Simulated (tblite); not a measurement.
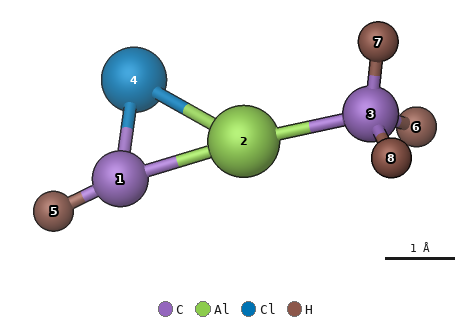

Fig. 1: The structure (ball-and-stick view, seen at a tilt; atoms are numbered from 1 in the order of the input). Sticks mark near contacts. Bond lengths as drawn: Al–C 1.91 to 1.95 Å, Al–Cl 2.29 Å, C–Cl 1.78 Å and C–H 1.09 to 1.10 Å.

Frequency calculation, with input and output: C₂H₄AlCl (charge +1)

System: C₂H₄AlCl, charge +1, multiplicity 2, SMILES [CH3][Al]1[CH][Cl+]1.
Method: GFN2-xTB harmonic vibrations, gas phase (tblite 0.8.0).

## The input
```
{"job": {"kind": "ir", "xc": "GFN2-xTB", "basis": "xTB"}, "charge": 1, "multiplicity": 2}
C     -1.766171     0.393664     0.167394
Al     0.095741     0.184692    -0.213624
C      1.963141    -0.223397    -0.612986
Cl    -1.156821     2.070711     0.157511
H     -2.833740     0.308645     0.348524
H      2.225923     0.116022    -1.624735
H      2.635102     0.275140     0.099722
H      2.115975    -1.308864    -0.551450
```

The first line tells a small driver script what to run in tblite; the rest is the geometry in Å.

Command:
```bash
OMP_NUM_THREADS=1 python <driver script> task.json out
```

## What the program printed
```
mode    cm-1     km/mol
  1     -54.9      0.03
  2     130.7      0.23
  3     199.3     38.58
  4     208.3      1.85
  5     279.8     64.76
  6     556.2      3.99
  7     628.0     48.75
  8     647.4     53.60
  9     658.4     37.42
 10     843.3    111.32
 11    1012.4      8.94
 12    1205.1      5.57
 13    1328.6     22.36
 14    1334.6     16.34
 15    2896.0     20.29
 16    2900.5     23.95
 17    2913.8     14.75
 18    2994.3     37.47
ZPE 124.361  H(298)-E 144.236  G(298)-E 43.281 kJ/mol  S 338.60 J/(mol K)
```

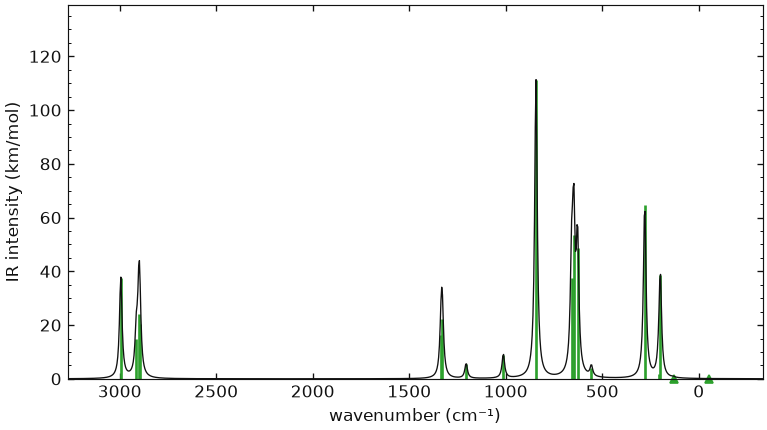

Fig. 2: Harmonic infrared spectrum, unscaled: sticks (degenerate modes added up, dark ones marked on the axis) with a Lorentzian envelope of 16 cm⁻¹ full width, scaled to the tallest stick; imaginary modes are drawn at negative wavenumbers. 18 modes from 55i to 2994 cm⁻¹, 1 imaginary beyond 8i (55i cm⁻¹): not a clean minimum; so soft a mode can be a shallow saddle, an incomplete relaxation or noise of the force constants. The strongest line is at 843 cm⁻¹ (111 km/mol).

## Results in brief

```json
{"quantity": "outcome", "value": "converged"}
{"quantity": "total energy", "value": "−310.2553 eV"}
{"quantity": "zero-point energy", "value": "29.7230 kcal/mol"}
{"quantity": "hardware", "value": "1 CPU thread, shared host"}
{"quantity": "peak memory", "value": "0.37 GiB"}
```

Cost: the GFN2-xTB harmonic vibrations run behind this (8 atoms in its input) took 0.32 s on one thread of Arm Neoverse N1. The machine was shared with other jobs.
